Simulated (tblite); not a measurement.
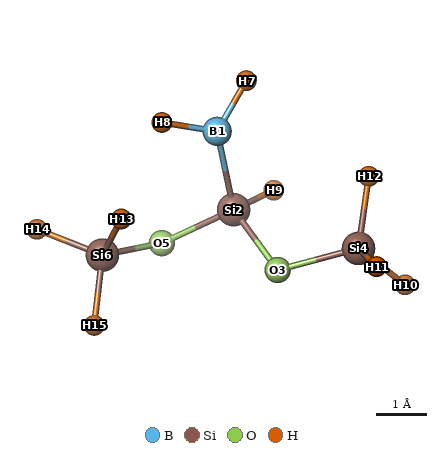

This is the input geometry for a relaxation of BSi$_{3}$H$_{9}$O$_{2}$. The picture is a ball-and-stick view, seen face on.

All numbers below come from tblite, GFN2-xTB geometry optimisation, gas phase.

```xyz
15

B    -0.2094    1.6899    0.4699
Si    0.0483    0.2007   -0.7329
O     0.9758   -1.0756   -0.0280
Si    2.6175   -0.6654    0.1732
O    -1.4316   -0.4246   -1.2645
Si   -2.5559   -0.7532   -0.0388
H     0.3711    2.7214    0.3187
H    -1.2941    1.8379    0.9553
H     0.7848    0.6801   -1.9167
H     3.4981   -1.3319   -0.7724
H     3.0619   -1.1383    1.5140
H     2.8258    0.7863    0.1808
H    -2.0986   -0.1237    1.2139
H    -3.8902   -0.2050   -0.3075
H    -2.7078   -2.1906    0.2131
```

Q: Predict the outcome.

A: The energy falls by 32.1 kcal/mol in 155 geometry steps. The largest move after the best rigid fit is that of H11, 1.68 Å. By element the largest moves are H 1.68 Å, O 1.42 Å, B 1.10 Å, Si 0.85 Å. Some distances before and after: Si2–O3 1.728 → 1.636 Å, O3–Si4 1.704 → 1.616 Å, Si2–O5 1.692 → 1.635 Å, B1–H8 1.198 → 1.169 Å. Among the angles between lasting bonds that change: Si2–O3–Si4 112.8° → 149.8°, Si2–O5–Si6 115.1° → 151.2°, B1–Si2–H9 108.4° → 123.1°. Among other motions, groups turn about O3–Si4 by about 160°, Si2–O3 by about 145°, Si2–O5 by about 75°.

Step by step:

```json
{"step": "0", "E − E(0), kcal/mol": "0.00"}
{"step": "1", "E − E(0), kcal/mol": "-4.87"}
{"step": "2", "E − E(0), kcal/mol": "-9.38"}
{"step": "3", "E − E(0), kcal/mol": "-11.21"}
{"step": "4", "E − E(0), kcal/mol": "-15.17"}
{"step": "5", "E − E(0), kcal/mol": "-16.39"}
{"step": "6", "E − E(0), kcal/mol": "-19.14"}
{"step": "7", "E − E(0), kcal/mol": "-20.17"}
{"step": "8", "E − E(0), kcal/mol": "-21.48"}
{"step": "9", "E − E(0), kcal/mol": "-22.53"}
{"step": "10", "E − E(0), kcal/mol": "-23.71"}
{"step": "18", "E − E(0), kcal/mol": "-27.93"}
{"step": "25", "E − E(0), kcal/mol": "-29.17"}
{"step": "33", "E − E(0), kcal/mol": "-29.57"}
{"step": "41", "E − E(0), kcal/mol": "-29.90"}
{"step": "48", "E − E(0), kcal/mol": "-30.08"}
{"step": "56", "E − E(0), kcal/mol": "-30.12"}
{"step": "63", "E − E(0), kcal/mol": "-30.14"}
{"step": "71", "E − E(0), kcal/mol": "-30.17"}
{"step": "79", "E − E(0), kcal/mol": "-30.27"}
{"step": "86", "E − E(0), kcal/mol": "-30.51"}
{"step": "94", "E − E(0), kcal/mol": "-30.67"}
{"step": "102", "E − E(0), kcal/mol": "-30.86"}
{"step": "109", "E − E(0), kcal/mol": "-31.05"}
{"step": "117", "E − E(0), kcal/mol": "-31.24"}
{"step": "124", "E − E(0), kcal/mol": "-31.40"}
{"step": "132", "E − E(0), kcal/mol": "-31.79"}
{"step": "140", "E − E(0), kcal/mol": "-32.03"}
{"step": "147", "E − E(0), kcal/mol": "-32.07"}
{"step": "155", "E − E(0), kcal/mol": "-32.07"}
```

The structure at the end:

```xyz
15

B    -0.2445    2.7236    0.0972
Si   -0.0114    0.9971   -0.7875
O     1.3391    0.2901   -0.1931
Si    2.0991   -1.0222    0.3662
O    -1.2992    0.0359   -0.4858
Si   -1.9443   -1.3189    0.1122
H    -0.1135    3.7234   -0.4945
H    -0.5201    2.8170    1.2296
H     0.1439    0.8540   -2.2430
H     2.0916   -2.0688   -0.6566
H     1.4236   -1.4829    1.5805
H     3.4463   -0.5244    0.6403
H    -1.7253   -1.3495    1.5598
H    -3.3614   -1.1839   -0.2206
H    -1.3282   -2.4826   -0.5266
```

After the run, drawn alike:

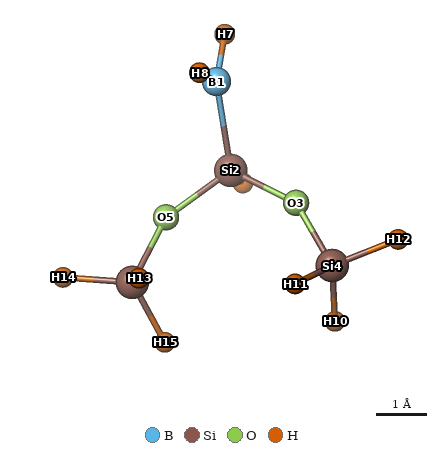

Timing: the GFN2-xTB geometry optimisation behind this (15 atoms in its input) needed 1.9 s on one thread of Arm Neoverse N1, with a peak memory of 0.18 GiB. The host was shared with other jobs, which can slow a run.
